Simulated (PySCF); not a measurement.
C$_{5}$H$_{12}$Si$_{2}$ (SMILES CC(C)[SiH2]C#C[SiH3])

Input file:

```
{"job": {"kind": "nmr", "xc": "PBE0", "basis": "pcSseg-1", "pop": false}, "charge": 0, "multiplicity": 1}
C     -1.662000     1.357300    -0.384700
C     -1.773800    -0.165400    -0.405000
C     -1.864600    -0.701800     1.021500
Si    -0.310300    -0.955700    -1.351000
C      1.238000    -0.490200    -0.449600
C      2.227700    -0.164900     0.169100
Si     3.741200     0.327400     1.110400
H     -0.743000     1.665100     0.111500
H     -2.502000     1.798100     0.152700
H     -1.655100     1.761600    -1.395300
H     -2.706200    -0.425300    -0.920300
H     -2.003700    -1.781200     1.024400
H     -2.703800    -0.249600     1.550300
H     -0.953500    -0.473600     1.572100
H     -0.440400    -2.418500    -1.355400
H     -0.245900    -0.426300    -2.719500
H      4.910100    -0.248100     0.440100
H      3.818100     1.791200     1.122000
H      3.619500    -0.191000     2.476100
```

Run with:

```sh
OMP_NUM_THREADS=1 python probes_run.py task.json out
```

Geometry: GFN2-xTB, NEB image 0 of 0 to 8.

The calculation used PBE0/pcSseg-1, SCF density, gas phase, non-relativistic (PySCF).

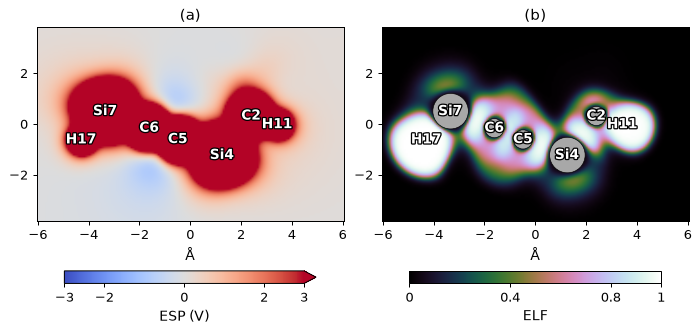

Figure 1. (a) molecular electrostatic potential; (b) electron localisation function on the plane of atoms C2, Si4 and C5. Grey discs cover the atomic cores in the ELF map.

Interpret the plot.

Answer. The plane passes through C, Si and H nuclei. C–C (1.21 Å): the ELF peaks at about 0.85 between the atoms; a multiple bond. C–Si (1.85 Å): the ELF peaks at about 0.95 between the atoms; a covalent bond. C–H (1.10 Å): the ELF climbs to about 1 towards the hydrogen, as it does in any bond to H (a covalent bond by its length). C–Si (1.91 Å): the ELF peaks at about 0.95 between the atoms: localised, covalent bonding. Si–H (1.47 Å): the ELF climbs to about 1 towards the hydrogen. In this plane, outside the dense part of the molecule, the potential is most negative (−0.9 V) near C5.

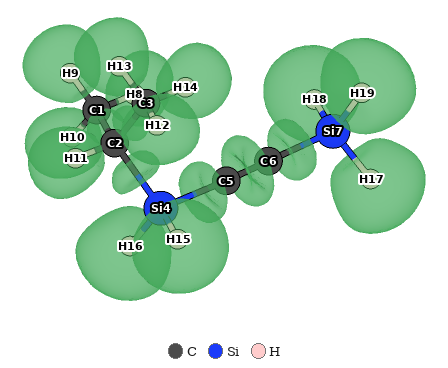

Figure 2. Isosurface of the electron localisation function at 0.8 (green), seen at a tilt. Only the valence region is drawn (cores and ρ < 0.01 e/Å³ removed).

Describe the localisation domains.

Answer. The surface consists of three regions between bonded C–C atoms (shared pairs), three regions between bonded C–Si atoms (shared pairs) and twelve regions around hydrogen nuclei.

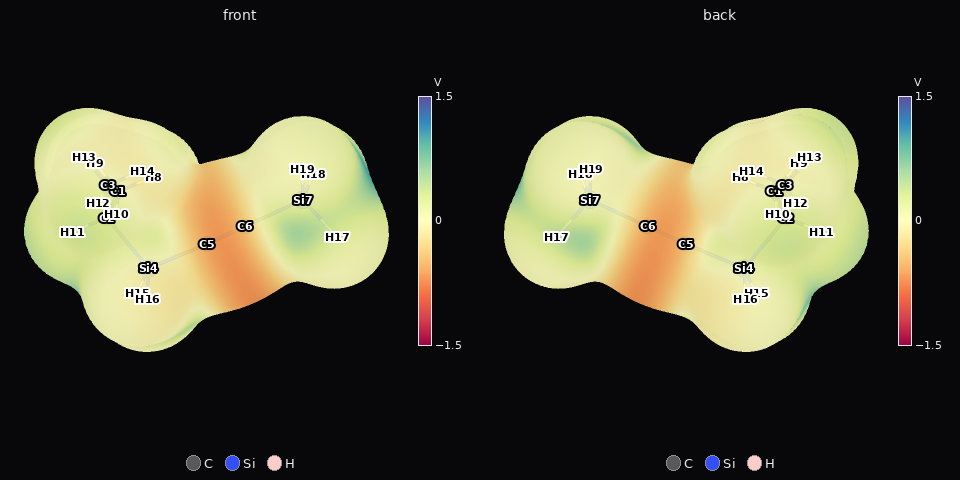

Figure 3. The molecular electrostatic potential painted on the density surface at 0.001 e/bohr³, seen from the front and from behind; the colour scale runs from red (negative) to blue (positive).

Describe the electrostatic potential map.

Answer. The most negative region (about −0.7 V) lies over C5 and C6, the most positive (about +1.0 V) over Si7.

What dipole moment does the calculation give?

Answer. Its dipole moment is 0.64 D.

The PBE0/pcSseg-1 NMR shielding run behind this (19 atoms in its input) took 38 s (wall time) on one thread of Intel Xeon Platinum 8488C, with a peak memory of 0.87 GiB. The host was shared with other jobs.
